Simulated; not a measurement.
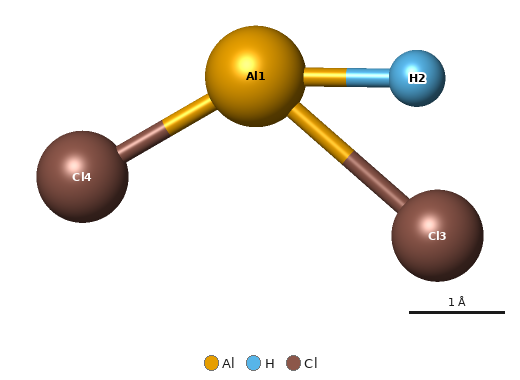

**Figure 1.** The structure as given in the input (ball-and-stick view, seen at a tilt; atoms are numbered from 1 in the order of the input). Sticks mark near contacts.

**Molecular dynamics of AlHCl2 (part 1 of 3)**

- system: AlHCl2
- method: RKS PBE-D4/def2-SVPD

It belongs to a series of runs on one base structure; here: dynamics from the highest image of the converged band. Figures and captions count atoms from 1; the log counts them from 0 in places.

## The input
```yaml
crystal:
  periodic: [false, false, false]
  atoms:
    - { symbol: Al, position_ang: [-0.397582, -2.5e-05, 0.554215] }
    - { symbol: H, position_ang: [1.078862, -2.4e-05, 1.431463] }
    - { symbol: Cl, position_ang: [2.118022, 3.3e-05, 0.120379] }
    - { symbol: Cl, position_ang: [-1.432501, 1.6e-05, -1.316857] }
basis:
  gaussian: { orbitals: def2-SVPD }
hamiltonian:
  xc: pbe
  dispersion: d4
md:
  timestep: 0.5
  n_steps: 200
  ensemble: nve
  temperature: 100.0
  initial_velocities: maxwell_boltzmann
  seed: 9748
```

Run on 2 threads of Arm Neoverse V1, 24 GiB of memory available, shared host.

Launch command:
```bash
dft run input.yaml --threads 2 --pin off --max-ram 3072MiB --backend cpu --events-out ev --progress --plain --runs-dir out
```

## Output
```
Engine: dft, aarch64-unknown-linux-gnu
Functional definition: PBE
  parameter kappa = 0.804
  parameter beta = 0.06672455060314922
  exchange = pbe_x(kappa = kappa, mu = beta*pi^2/3)
  correlation = pbe_c(beta = beta)
845 factors; their error is unknown
mean field evaluation 1: about -31633.9324 eV, gradient 2.3e1 eV
mean field evaluation 2: about -31621.7230 eV, gradient 6.3e1 eV
mean field evaluation 4: about -31635.8805 eV, gradient 5.4e0 eV
mean field evaluation 8: about -31635.9838 eV, gradient 1.2e-1 eV
mean field evaluation 16: about -31635.9402 eV, gradient 6.3e-5 eV
mean field -31635.94022878 eV, -1162.5993597971 hartree, gradient 6.3e-5 eV, S^2 0.000000; 0 other end points of the search recorded, 0 dependent functions left out
the calculation of the forces begins
reference -31635.94027104 eV, -1162.5993613500 hartree; 24, 24 occupied and 62, 62 virtual orbitals, 845 factors
md step     0: t =     0.00 fs  T =   100.0 K  F+E_penalty+E_count = -31636.02982242 eV  E_kin = 0.025852 eV  conserved = -31636.00397042 eV  (28 SCF iters)
these checks for a lower state are left out or cut short: starts, cluster_reference, orbital_swaps, neighbouring_geometries, increment
845 factors; their error is unknown
mean field -31635.94025261 eV, -1162.5993606728 hartree, gradient 9.4e-6 eV, S^2 0.000000; 0 other end points of the search recorded, 0 dependent functions left out
the calculation of the forces begins
reference -31635.94029486 eV, -1162.5993622255 hartree; 24, 24 occupied and 62, 62 virtual orbitals, 845 factors
md step     1: t =     0.50 fs  T =    99.9 K  F+E_penalty+E_count = -31636.02979188 eV  E_kin = 0.025822 eV  conserved = -31636.00397034 eV  (30 SCF iters)
[... from here on the SCF iterations and repeated set-up lines of each step are left out, up to the last step ...]
md step     2: t =     1.00 fs  T =    99.5 K  F+E_penalty+E_count = -31636.02968185 eV  E_kin = 0.025712 eV  conserved = -31636.00397009 eV  (30 SCF iters)
md step     3: t =     1.50 fs  T =    98.7 K  F+E_penalty+E_count = -31636.02949563 eV  E_kin = 0.025526 eV  conserved = -31636.00396973 eV  (31 SCF iters)
md step     4: t =     2.00 fs  T =    97.7 K  F+E_penalty+E_count = -31636.02923852 eV  E_kin = 0.025269 eV  conserved = -31636.00396927 eV  (31 SCF iters)
md step     5: t =     2.50 fs  T =    96.5 K  F+E_penalty+E_count = -31636.02891756 eV  E_kin = 0.024949 eV  conserved = -31636.00396872 eV  (31 SCF iters)
md step     6: t =     3.00 fs  T =    95.1 K  F+E_penalty+E_count = -31636.02854104 eV  E_kin = 0.024573 eV  conserved = -31636.00396814 eV  (31 SCF iters)
md step     7: t =     3.50 fs  T =    93.4 K  F+E_penalty+E_count = -31636.02811800 eV  E_kin = 0.024150 eV  conserved = -31636.00396755 eV  (31 SCF iters)
md step     8: t =     4.00 fs  T =    91.6 K  F+E_penalty+E_count = -31636.02765756 eV  E_kin = 0.023691 eV  conserved = -31636.00396699 eV  (31 SCF iters)
md step     9: t =     4.50 fs  T =    89.7 K  F+E_penalty+E_count = -31636.02716830 eV  E_kin = 0.023202 eV  conserved = -31636.00396646 eV  (30 SCF iters)
md step    10: t =     5.00 fs  T =    87.8 K  F+E_penalty+E_count = -31636.02665788 eV  E_kin = 0.022692 eV  conserved = -31636.00396608 eV  (31 SCF iters)
md step    11: t =     5.50 fs  T =    85.7 K  F+E_penalty+E_count = -31636.02613228 eV  E_kin = 0.022166 eV  conserved = -31636.00396581 eV  (29 SCF iters)
md step    12: t =     6.00 fs  T =    83.7 K  F+E_penalty+E_count = -31636.02559564 eV  E_kin = 0.021630 eV  conserved = -31636.00396568 eV  (29 SCF iters)
md step    13: t =     6.50 fs  T =    81.6 K  F+E_penalty+E_count = -31636.02505010 eV  E_kin = 0.021084 eV  conserved = -31636.00396568 eV  (30 SCF iters)
md step    14: t =     7.00 fs  T =    79.4 K  F+E_penalty+E_count = -31636.02449575 eV  E_kin = 0.020530 eV  conserved = -31636.00396580 eV  (30 SCF iters)
md step    15: t =     7.50 fs  T =    77.2 K  F+E_penalty+E_count = -31636.02393086 eV  E_kin = 0.019965 eV  conserved = -31636.00396600 eV  (30 SCF iters)
md step    16: t =     8.00 fs  T =    75.0 K  F+E_penalty+E_count = -31636.02335231 eV  E_kin = 0.019386 eV  conserved = -31636.00396628 eV  (30 SCF iters)
md step    17: t =     8.50 fs  T =    72.7 K  F+E_penalty+E_count = -31636.02275586 eV  E_kin = 0.018789 eV  conserved = -31636.00396645 eV  (31 SCF iters)
md step    18: t =     9.00 fs  T =    70.3 K  F+E_penalty+E_count = -31636.02213732 eV  E_kin = 0.018171 eV  conserved = -31636.00396673 eV  (28 SCF iters)
md step    19: t =     9.50 fs  T =    67.8 K  F+E_penalty+E_count = -31636.02149239 eV  E_kin = 0.017525 eV  conserved = -31636.00396696 eV  (31 SCF iters)
md step    20: t =    10.00 fs  T =    65.2 K  F+E_penalty+E_count = -31636.02081782 eV  E_kin = 0.016851 eV  conserved = -31636.00396710 eV  (30 SCF iters)
md step    21: t =    10.50 fs  T =    62.5 K  F+E_penalty+E_count = -31636.02011179 eV  E_kin = 0.016145 eV  conserved = -31636.00396712 eV  (31 SCF iters)
md step    22: t =    11.00 fs  T =    59.6 K  F+E_penalty+E_count = -31636.01937437 eV  E_kin = 0.015407 eV  conserved = -31636.00396701 eV  (31 SCF iters)
md step    23: t =    11.50 fs  T =    56.6 K  F+E_penalty+E_count = -31636.01860783 eV  E_kin = 0.014641 eV  conserved = -31636.00396674 eV  (31 SCF iters)
md step    24: t =    12.00 fs  T =    53.6 K  F+E_penalty+E_count = -31636.01781651 eV  E_kin = 0.013850 eV  conserved = -31636.00396614 eV  (31 SCF iters)
md step    25: t =    12.50 fs  T =    50.4 K  F+E_penalty+E_count = -31636.01700765 eV  E_kin = 0.013042 eV  conserved = -31636.00396560 eV  (31 SCF iters)
md step    26: t =    13.00 fs  T =    47.3 K  F+E_penalty+E_count = -31636.01618994 eV  E_kin = 0.012225 eV  conserved = -31636.00396495 eV  (31 SCF iters)
md step    27: t =    13.50 fs  T =    44.1 K  F+E_penalty+E_count = -31636.01537402 eV  E_kin = 0.011410 eV  conserved = -31636.00396422 eV  (24 SCF iters)
md step    28: t =    14.00 fs  T =    41.0 K  F+E_penalty+E_count = -31636.01457180 eV  E_kin = 0.010608 eV  conserved = -31636.00396345 eV  (24 SCF iters)
md step    29: t =    14.50 fs  T =    38.0 K  F+E_penalty+E_count = -31636.01379595 eV  E_kin = 0.009833 eV  conserved = -31636.00396265 eV  (24 SCF iters)
md step    30: t =    15.00 fs  T =    35.2 K  F+E_penalty+E_count = -31636.01305935 eV  E_kin = 0.009097 eV  conserved = -31636.00396190 eV  (21 SCF iters)
md step    31: t =    15.50 fs  T =    32.5 K  F+E_penalty+E_count = -31636.01237454 eV  E_kin = 0.008413 eV  conserved = -31636.00396121 eV  (21 SCF iters)
md step    32: t =    16.00 fs  T =    30.1 K  F+E_penalty+E_count = -31636.01175324 eV  E_kin = 0.007793 eV  conserved = -31636.00396060 eV  (21 SCF iters)
md step    33: t =    16.50 fs  T =    28.0 K  F+E_penalty+E_count = -31636.01120595 eV  E_kin = 0.007246 eV  conserved = -31636.00396007 eV  (21 SCF iters)
md step    34: t =    17.00 fs  T =    26.2 K  F+E_penalty+E_count = -31636.01074167 eV  E_kin = 0.006782 eV  conserved = -31636.00395965 eV  (20 SCF iters)
md step    35: t =    17.50 fs  T =    24.8 K  F+E_penalty+E_count = -31636.01036767 eV  E_kin = 0.006408 eV  conserved = -31636.00395926 eV  (21 SCF iters)
md step    36: t =    18.00 fs  T =    23.7 K  F+E_penalty+E_count = -31636.01008984 eV  E_kin = 0.006131 eV  conserved = -31636.00395903 eV  (21 SCF iters)
md step    37: t =    18.50 fs  T =    23.0 K  F+E_penalty+E_count = -31636.00991246 eV  E_kin = 0.005954 eV  conserved = -31636.00395885 eV  (24 SCF iters)
md step    38: t =    19.00 fs  T =    22.7 K  F+E_penalty+E_count = -31636.00983879 eV  E_kin = 0.005880 eV  conserved = -31636.00395868 eV  (23 SCF iters)
md step    39: t =    19.50 fs  T =    22.9 K  F+E_penalty+E_count = -31636.00987165 eV  E_kin = 0.005913 eV  conserved = -31636.00395857 eV  (23 SCF iters)
md step    40: t =    20.00 fs  T =    23.4 K  F+E_penalty+E_count = -31636.01001375 eV  E_kin = 0.006055 eV  conserved = -31636.00395834 eV  (24 SCF iters)
md step    41: t =    20.50 fs  T =    24.4 K  F+E_penalty+E_count = -31636.01026886 eV  E_kin = 0.006311 eV  conserved = -31636.00395801 eV  (28 SCF iters)
md step    42: t =    21.00 fs  T =    25.9 K  F+E_penalty+E_count = -31636.01064235 eV  E_kin = 0.006685 eV  conserved = -31636.00395752 eV  (23 SCF iters)
md step    43: t =    21.50 fs  T =    27.8 K  F+E_penalty+E_count = -31636.01114209 eV  E_kin = 0.007185 eV  conserved = -31636.00395683 eV  (31 SCF iters)
md step    44: t =    22.00 fs  T =    30.3 K  F+E_penalty+E_count = -31636.01177931 eV  E_kin = 0.007823 eV  conserved = -31636.00395588 eV  (29 SCF iters)
md step    45: t =    22.50 fs  T =    33.3 K  F+E_penalty+E_count = -31636.01256933 eV  E_kin = 0.008615 eV  conserved = -31636.00395464 eV  (30 SCF iters)
md step    46: t =    23.00 fs  T =    37.1 K  F+E_penalty+E_count = -31636.01353224 eV  E_kin = 0.009579 eV  conserved = -31636.00395307 eV  (30 SCF iters)
md step    47: t =    23.50 fs  T =    41.6 K  F+E_penalty+E_count = -31636.01469344 eV  E_kin = 0.010742 eV  conserved = -31636.00395116 eV  (31 SCF iters)
md step    48: t =    24.00 fs  T =    46.9 K  F+E_penalty+E_count = -31636.01608400 eV  E_kin = 0.012135 eV  conserved = -31636.00394890 eV  (31 SCF iters)
md step    49: t =    24.50 fs  T =    53.4 K  F+E_penalty+E_count = -31636.01774082 eV  E_kin = 0.013795 eV  conserved = -31636.00394630 eV  (30 SCF iters)
md step    50: t =    25.00 fs  T =    61.0 K  F+E_penalty+E_count = -31636.01970657 eV  E_kin = 0.015763 eV  conserved = -31636.00394338 eV  (30 SCF iters)
md step    51: t =    25.50 fs  T =    70.0 K  F+E_penalty+E_count = -31636.02202968 eV  E_kin = 0.018089 eV  conserved = -31636.00394042 eV  (31 SCF iters)
md step    52: t =    26.00 fs  T =    80.6 K  F+E_penalty+E_count = -31636.02476280 eV  E_kin = 0.020826 eV  conserved = -31636.00393703 eV  (31 SCF iters)
md step    53: t =    26.50 fs  T =    93.0 K  F+E_penalty+E_count = -31636.02796318 eV  E_kin = 0.024030 eV  conserved = -31636.00393355 eV  (31 SCF iters)
md step    54: t =    27.00 fs  T =   107.4 K  F+E_penalty+E_count = -31636.03169046 eV  E_kin = 0.027760 eV  conserved = -31636.00393013 eV  (30 SCF iters)
md step    55: t =    27.50 fs  T =   124.1 K  F+E_penalty+E_count = -31636.03600477 eV  E_kin = 0.032078 eV  conserved = -31636.00392698 eV  (30 SCF iters)
md step    56: t =    28.00 fs  T =   143.3 K  F+E_penalty+E_count = -31636.04096385 eV  E_kin = 0.037039 eV  conserved = -31636.00392441 eV  (31 SCF iters)
md step    57: t =    28.50 fs  T =   165.2 K  F+E_penalty+E_count = -31636.04661884 eV  E_kin = 0.042696 eV  conserved = -31636.00392288 eV  (31 SCF iters)
md step    58: t =    29.00 fs  T =   189.9 K  F+E_penalty+E_count = -31636.05300826 eV  E_kin = 0.049085 eV  conserved = -31636.00392294 eV  (31 SCF iters)
md step    59: t =    29.50 fs  T =   217.5 K  F+E_penalty+E_count = -31636.06014981 eV  E_kin = 0.056225 eV  conserved = -31636.00392530 eV  (29 SCF iters)
md step    60: t =    30.00 fs  T =   247.9 K  F+E_penalty+E_count = -31636.06802963 eV  E_kin = 0.064098 eV  conserved = -31636.00393130 eV  (27 SCF iters)
md step    61: t =    30.50 fs  T =   281.0 K  F+E_penalty+E_count = -31636.07658701 eV  E_kin = 0.072645 eV  conserved = -31636.00394208 eV  (30 SCF iters)
md step    62: t =    31.00 fs  T =   316.2 K  F+E_penalty+E_count = -31636.08569749 eV  E_kin = 0.081738 eV  conserved = -31636.00395942 eV  (30 SCF iters)
md step    63: t =    31.50 fs  T =   352.7 K  F+E_penalty+E_count = -31636.09515186 eV  E_kin = 0.091167 eV  conserved = -31636.00398448 eV  (30 SCF iters)
md step    64: t =    32.00 fs  T =   389.2 K  F+E_penalty+E_count = -31636.10463855 eV  E_kin = 0.100620 eV  conserved = -31636.00401840 eV  (30 SCF iters)
md step    65: t =    32.50 fs  T =   424.2 K  F+E_penalty+E_count = -31636.11373235 eV  E_kin = 0.109671 eV  conserved = -31636.00406098 eV  (30 SCF iters)
md step    66: t =    33.00 fs  T =   455.6 K  F+E_penalty+E_count = -31636.12190261 eV  E_kin = 0.117792 eV  conserved = -31636.00411011 eV  (30 SCF iters)
md step    67: t =    33.50 fs  T =   481.2 K  F+E_penalty+E_count = -31636.12855253 eV  E_kin = 0.124393 eV  conserved = -31636.00415976 eV  (29 SCF iters)
md step    68: t =    34.00 fs  T =   498.6 K  F+E_penalty+E_count = -31636.13310780 eV  E_kin = 0.128908 eV  conserved = -31636.00420025 eV  (29 SCF iters, 3 dispersion substeps)
md step    69: t =    34.50 fs  T =   506.5 K  F+E_penalty+E_count = -31636.13516456 eV  E_kin = 0.130946 eV  conserved = -31636.00421897 eV  (29 SCF iters, 3 dispersion substeps)
md step    70: t =    35.00 fs  T =   504.7 K  F+E_penalty+E_count = -31636.13468363 eV  E_kin = 0.130482 eV  conserved = -31636.00420119 eV  (27 SCF iters, 3 dispersion substeps)
md step    71: t =    35.50 fs  T =   495.4 K  F+E_penalty+E_count = -31636.13219505 eV  E_kin = 0.128058 eV  conserved = -31636.00413677 eV  (28 SCF iters, 3 dispersion substeps)
md step    72: t =    36.00 fs  T =   483.1 K  F+E_penalty+E_count = -31636.12892086 eV  E_kin = 0.124893 eV  conserved = -31636.00402821 eV  (28 SCF iters, 3 dispersion substeps)
md step    73: t =    36.50 fs  T =   475.0 K  F+E_penalty+E_count = -31636.12670264 eV  E_kin = 0.122805 eV  conserved = -31636.00389751 eV  (28 SCF iters, 3 dispersion substeps)
md step    74: t =    37.00 fs  T =   479.1 K  F+E_penalty+E_count = -31636.12764823 eV  E_kin = 0.123864 eV  conserved = -31636.00378426 eV  (27 SCF iters, 3 dispersion substeps)
md step    75: t =    37.50 fs  T =   502.1 K  F+E_penalty+E_count = -31636.13353126 eV  E_kin = 0.129799 eV  conserved = -31636.00373272 eV  (29 SCF iters, 3 dispersion substeps)
md step    76: t =    38.00 fs  T =   546.8 K  F+E_penalty+E_count = -31636.14513856 eV  E_kin = 0.141367 eV  conserved = -31636.00377165 eV  (28 SCF iters, 3 dispersion substeps)
md step    77: t =    38.50 fs  T =   611.0 K  F+E_penalty+E_count = -31636.16186042 eV  E_kin = 0.157963 eV  conserved = -31636.00389784 eV  (28 SCF iters, 3 dispersion substeps)
md step    78: t =    39.00 fs  T =   687.3 K  F+E_penalty+E_count = -31636.18175144 eV  E_kin = 0.177675 eV  conserved = -31636.00407600 eV  (28 SCF iters, 3 dispersion substeps)
md step    79: t =    39.50 fs  T =   765.2 K  F+E_penalty+E_count = -31636.20206208 eV  E_kin = 0.197807 eV  conserved = -31636.00425508 eV  (28 SCF iters, 3 dispersion substeps)
md step    80: t =    40.00 fs  T =   834.1 K  F+E_penalty+E_count = -31636.22000865 eV  E_kin = 0.215619 eV  conserved = -31636.00438927 eV  (28 SCF iters, 3 dispersion substeps)
md step    81: t =    40.50 fs  T =   885.9 K  F+E_penalty+E_count = -31636.23347017 eV  E_kin = 0.229018 eV  conserved = -31636.00445266 eV  (28 SCF iters, 3 dispersion substeps)
md step    82: t =    41.00 fs  T =   916.6 K  F+E_penalty+E_count = -31636.24139568 eV  E_kin = 0.236953 eV  conserved = -31636.00444238 eV  (28 SCF iters, 3 dispersion substeps)
md step    83: t =    41.50 fs  T =   926.4 K  F+E_penalty+E_count = -31636.24387454 eV  E_kin = 0.239503 eV  conserved = -31636.00437162 eV  (28 SCF iters, 3 dispersion substeps)
md step    84: t =    42.00 fs  T =   919.4 K  F+E_penalty+E_count = -31636.24195612 eV  E_kin = 0.237695 eV  conserved = -31636.00426107 eV  (28 SCF iters, 3 dispersion substeps)
md step    85: t =    42.50 fs  T =   902.1 K  F+E_penalty+E_count = -31636.23734375 eV  E_kin = 0.233212 eV  conserved = -31636.00413197 eV  (28 SCF iters, 3 dispersion substeps)
md step    86: t =    43.00 fs  T =   882.2 K  F+E_penalty+E_count = -31636.23206735 eV  E_kin = 0.228065 eV  conserved = -31636.00400241 eV  (28 SCF iters, 3 dispersion substeps)
md step    87: t =    43.50 fs  T =   867.7 K  F+E_penalty+E_count = -31636.22819306 eV  E_kin = 0.224306 eV  conserved = -31636.00388657 eV  (28 SCF iters, 3 dispersion substeps)
md step    88: t =    44.00 fs  T =   865.7 K  F+E_penalty+E_count = -31636.22758693 eV  E_kin = 0.223791 eV  conserved = -31636.00379550 eV  (28 SCF iters, 3 dispersion substeps)
md step    89: t =    44.50 fs  T =   881.9 K  F+E_penalty+E_count = -31636.23172409 eV  E_kin = 0.227985 eV  conserved = -31636.00373916 eV  (28 SCF iters, 3 dispersion substeps)
md step    90: t =    45.00 fs  T =   919.8 K  F+E_penalty+E_count = -31636.24152262 eV  E_kin = 0.237795 eV  conserved = -31636.00372737 eV  (28 SCF iters, 3 dispersion substeps)
md step    91: t =    45.50 fs  T =   980.3 K  F+E_penalty+E_count = -31636.25718660 eV  E_kin = 0.253417 eV  conserved = -31636.00377010 eV  (28 SCF iters, 3 dispersion substeps)
md step    92: t =    46.00 fs  T =  1060.6 K  F+E_penalty+E_count = -31636.27805819 eV  E_kin = 0.274183 eV  conserved = -31636.00387556 eV  (28 SCF iters, 3 dispersion substeps)
md step    93: t =    46.50 fs  T =  1154.5 K  F+E_penalty+E_count = -31636.30250925 eV  E_kin = 0.298464 eV  conserved = -31636.00404558 eV  (28 SCF iters, 3 dispersion substeps)
```

Time and hardware: the PBE-D4/def2-SVPD dynamics run behind this (4 atoms in its input) took 3.5 min of wall time on 2 threads of Arm Neoverse V1. The machine was shared, so the time is rough. The program was a development build.
